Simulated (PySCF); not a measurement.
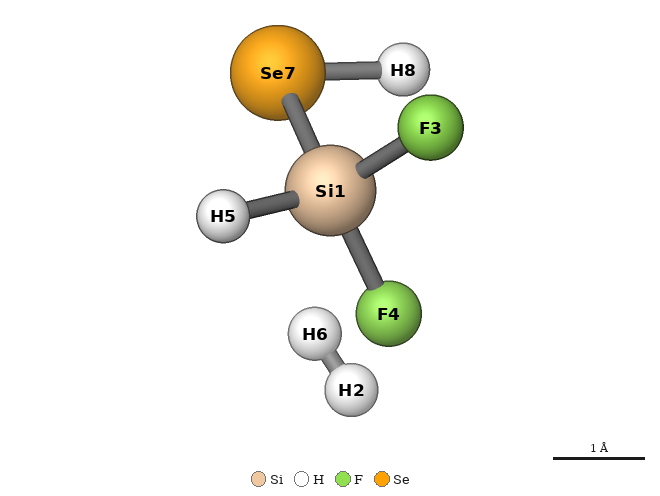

Atoms carry their numbers in the input. Computed geometry: PBE0-D4/def2-TZVP optimisation. No frequency run is at hand to confirm it as a minimum.

**How are the neighbours of atom 1 arranged?**

Si1 has 4 neighbours (F3 at 1.59, F4 at 1.58, H5 at 1.47, Se7 at 2.25 Å); the arrangement is tetrahedral.

**How are the neighbours of atom 7 arranged?**

Se7 has 2 neighbours (Si1 at 2.25, H8 at 1.47 Å); the arrangement is bent.

The PBE0-D4/def2-TZVP run behind this (8 atoms in its input) took 11 min on 4 threads of Intel Xeon at 2.5 GHz. The host was shared, so the time is rough.
